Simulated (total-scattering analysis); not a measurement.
# Coordination and bond angles in glassy 41TiO₂–59SiO₂ (mol %)

Glassy 41TiO₂–59SiO₂ (mol %) at 300 K, in a periodic box of 66 atoms; ab initio molecular dynamics, DFT, PBE, plane waves, PAW, Langevin thermostat, no spin, fixed volume, run in the unnamed code. The density is 2.68 g/cm³, the mean pressure 1.6 GPa. All curves are averages over 1.7 ps. Such a short run of a small cell gives bond lengths well, but not slow rearrangements or the number of rare bonds. How it was made: atoms packed at random with minimum distances, then run at 3000, 1860 and 990 K in turn at this level with a cheaper basis. In so few picoseconds a glass can't settle as a real one does; its structure stays closer to the melt's.

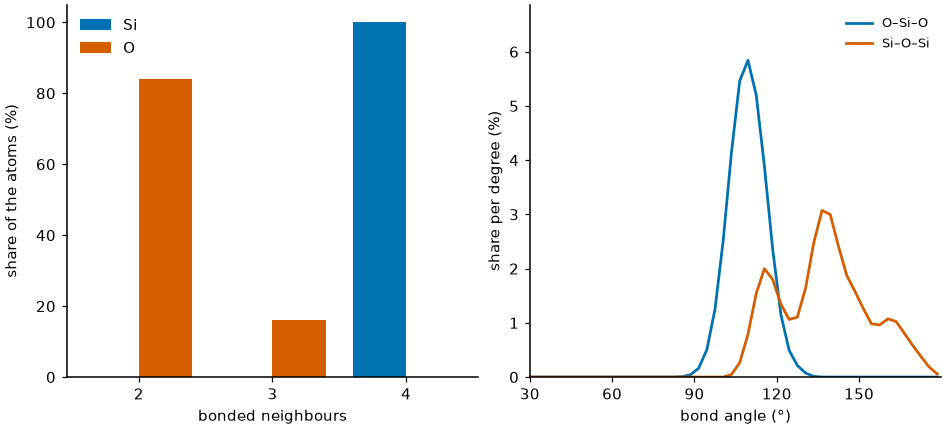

Two atoms count as bonded up to 2.08 Å for Si–O and 2.66 Å for Ti–O, each the first minimum of its pair function. Ti has no bars, having too few atoms. All Si atoms have four neighbours. 84 % of the O atoms have two neighbours (2.16 on average). The O–Si–O angle is most often about 109°, near the 109.5° in a regular tetrahedron. Four in five Si–O–Si angles lie between 114° and 160°.

Values given without a source come from calculations.

Run time: 5.8 min on 1 × NVIDIA GB200 with 16 threads of Arm Neoverse V2, shared host (unnamed code, dynamics of 1500 steps, PBE, Ti9Si13O44, 66 atoms, k-mesh 1×1×1, cutoff 420 eV).
